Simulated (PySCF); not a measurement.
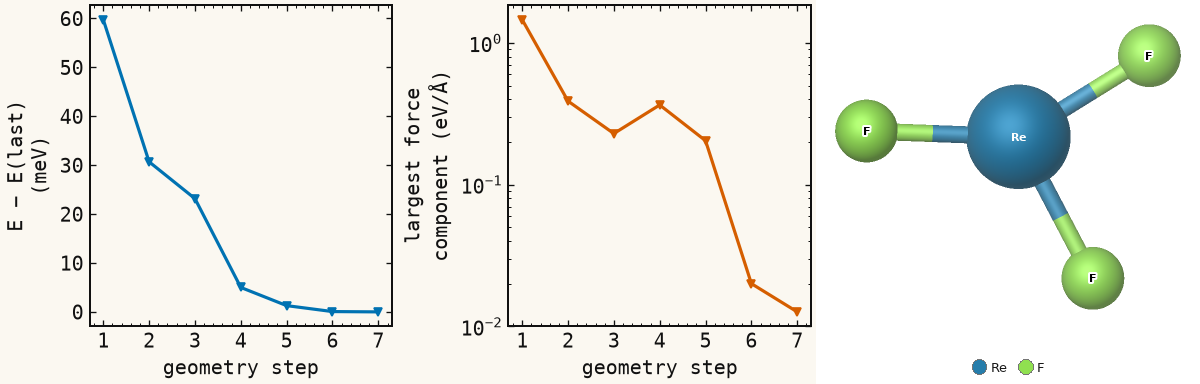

Beside the plot: the molecule at the start.

History of a geometry optimisation. The start has point group Cs, which is kept. A held symmetry can leave a saddle point.

- system: ReF3 molecule
- method: RKS-based PBE0, Re def2-SVP with ECP60, F def2-SVP; non-relativistic Hamiltonian with scalar-relativistic core potentials; density fitting (PySCF)

How did it end, and what did it gain?

Answer. The optimisation met its thresholds at geometry 7, counting the start as the first. The energy fell by about 60 meV from the first step to the last. The largest force component goes from about 1.5 eV/Å at the start to 0.013 eV/Å at the end.

By which step was nine tenths of the energy gained?

Answer. By step 4 of 7.

The PySCF run behind this (4 atoms in its input) needed 5.9 s of wall time on 4 threads (processor not recorded).
